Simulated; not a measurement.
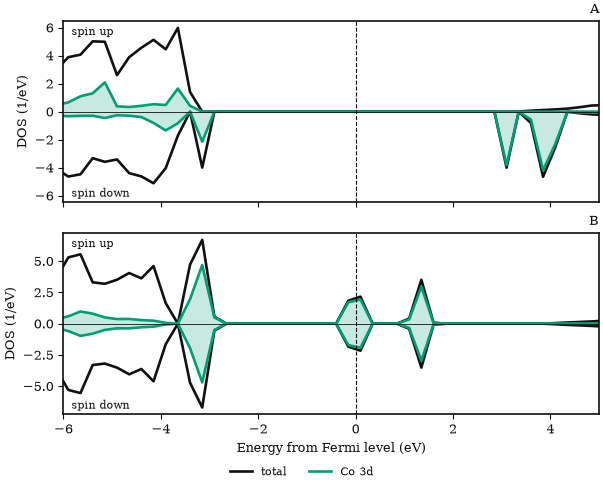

Spin-resolved densities of states of AlCoF₅, space group P1 (No. 1), 7 atoms in the cell, in two magnetic states on the same cell (spin down negative; each from its own Fermi level; a run without spin polarisation is drawn as two equal halves). DFT with r2SCAN, PAW plane waves, U = 5.24 eV, J = 0.7 eV on Co d, spin-polarised, 6×4×4 k mesh, 500 eV cutoff, Fermi-Dirac smearing of 0.1 eV.

> Which panel is which state: ferromagnetic and non-magnetic?

A is ferromagnetic (net moment 3.0 μB, local moments 3.0 μB in all, gap 6.10 eV); B is non-magnetic (metal). Unequal spin channels mark a net moment; equal ones mean that moments cancel or are absent.

> Which of these states is lowest in energy?

The ferromagnetic one; the non-magnetic state lies 558 meV an atom higher. Other orders weren't compared here.

The structure was built from a prototype or by substitution, so it need not be a known phase.

Time and hardware: of two timed runs behind this (inputs of 7 atoms), the shorter took 2.3 min of wall time and the longer 2.9 min, on one thread (processor not recorded). The program was a development build.
